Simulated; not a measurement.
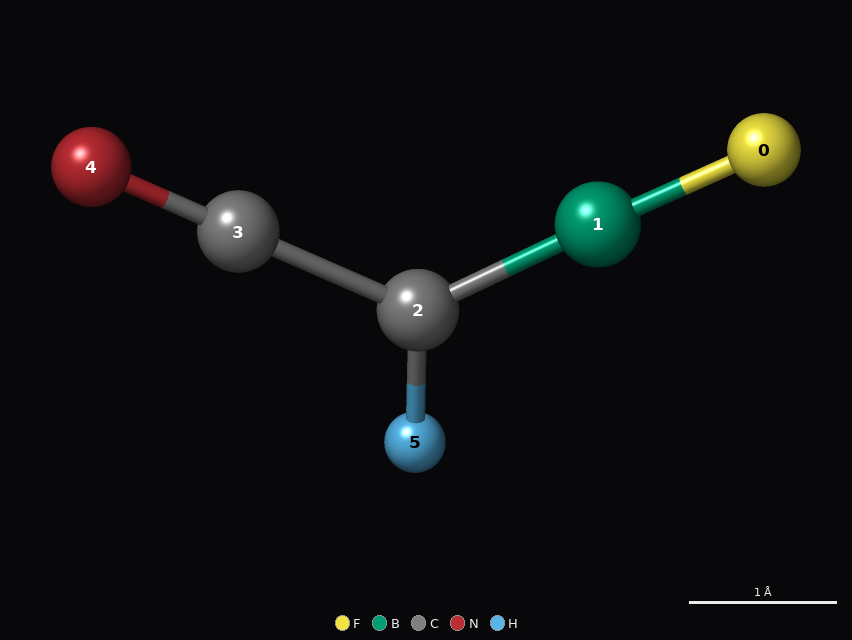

The structure as it stands in the input. Atoms are numbered from 0, in the order of the input.

Input:

```yaml
crystal:
  periodic: [false, false, false]
  atoms:
    - {symbol: F, position_ang: [2.361739, -0.550979, 0.482682]}
    - {symbol: B, position_ang: [1.160698, -0.155387, 0.378033]}
    - {symbol: C, position_ang: [-0.152359, 0.299892, 0.291211]}
    - {symbol: C, position_ang: [-1.045021, -0.157943, -0.697922]}
    - {symbol: N, position_ang: [-1.775819, -0.533816, -1.508951]}
    - {symbol: H, position_ang: [-0.507137, 1.034233, 1.008748]}
basis:
  gaussian: {orbitals: def2-SVP}
hamiltonian: {xc: {name: PBE}, dispersion: d4}
md: {timestep: 0.5 fs, n_steps: 20, ensemble: nve, temperature: 1500, initial_velocities: maxwell_boltzmann, seed: 991}
```

Command:

```sh
dft run in.yaml --threads 2 --pin off --events-out ev --progress --plain --max-ram 4352MiB
```

What the program printed (its end):

```
mean field -6958.87015532 eV, -255.7337613164 hartree, gradient 1.6e-5 eV, S^2 0.000000; 1 other end points of the search recorded, 0 dependent functions left out
the calculation of the forces begins
reference -6958.87018245 eV, -255.7337623133 hartree; 17, 17 occupied and 58, 58 virtual orbitals, 848 factors
md step    20: t =    10.00 fs  T =   789.3 K  F+E_penalty+E_count = -6958.97531966 eV  E_kin = 0.408095 eV  conserved = -6958.56722417 eV  (29 SCF iters, 3 dispersion substeps)
Total energy: -6958.97534679 eV, -255.7376270315 hartree
Atom 0 at     2.295941    -0.527005     0.443802 Å, force     4.621254    -1.685430     0.057805 eV/Å
Atom 1 at     1.124425    -0.227013     0.380179 Å, force    -3.801216     2.003846     0.482365 eV/Å
Atom 2 at    -0.146424     0.359728     0.353321 Å, force    -0.308300    -0.526955    -0.779949 eV/Å
Atom 3 at    -0.911853    -0.223502    -0.709981 Å, force    -2.723494     0.292238    -0.989879 eV/Å
Atom 4 at    -1.775578    -0.517653    -1.498165 Å, force     2.138003     0.268996     1.399030 eV/Å
Atom 5 at    -0.538840     1.194094     0.972255 Å, force     0.073753    -0.352694    -0.169371 eV/Å
Dipole moment:     0.815540     0.135446     0.563093 e Å
```

Self-consistency was reached.

Time and hardware: the run behind this (6 atoms in its input) took 18 s (wall time) on 2 threads of Arm Neoverse V1. The host was shared with other jobs. The program was a development build.
